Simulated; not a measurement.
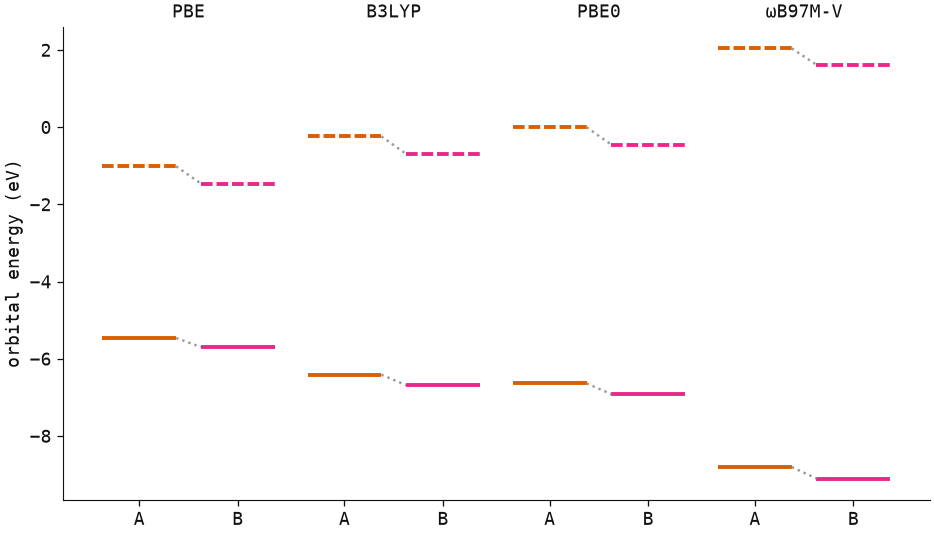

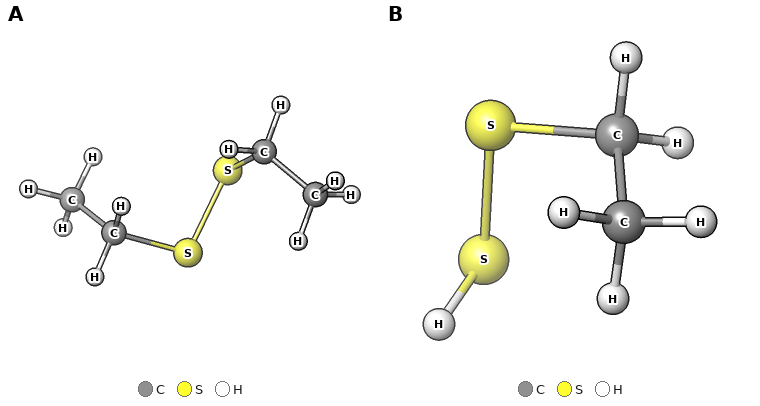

One change: A, C₄H₁₀S₂ (SMILES CCSSCC), becomes B, C₂H₆S₂ (SMILES CCSS). C₂H₅ on S is replaced by H. HOMO (solid) and LUMO (dashed) computed in def2-TZVPP at PBE0-D4/def2-TZVP geometries, both minima by their frequencies, gas phase. Empty levels above zero depend strongly on the basis.

**What does the change do to HOMO and LUMO?**

PBE: the HOMO falls by 0.23 eV, the LUMO falls by 0.45 eV, and the separation goes from 4.45 to 4.23 eV. B3LYP: the HOMO falls by 0.27 eV, the LUMO falls by 0.45 eV, and the separation goes from 6.17 to 5.99 eV. PBE0: the HOMO falls by 0.27 eV, the LUMO falls by 0.45 eV, and the separation goes from 6.64 to 6.46 eV. ωB97M-V: the HOMO falls by 0.30 eV, the LUMO falls by 0.42 eV, and the separation goes from 10.85 to 10.72 eV.

**Do the functionals agree on the effect?**

They agree on the direction for both levels; the HOMO shift lies between −0.30 and −0.23 eV and the LUMO shift between −0.45 and −0.42 eV, while the separations themselves differ by up to 6.5 eV between functionals.

Note: one conformer of each flexible molecule.
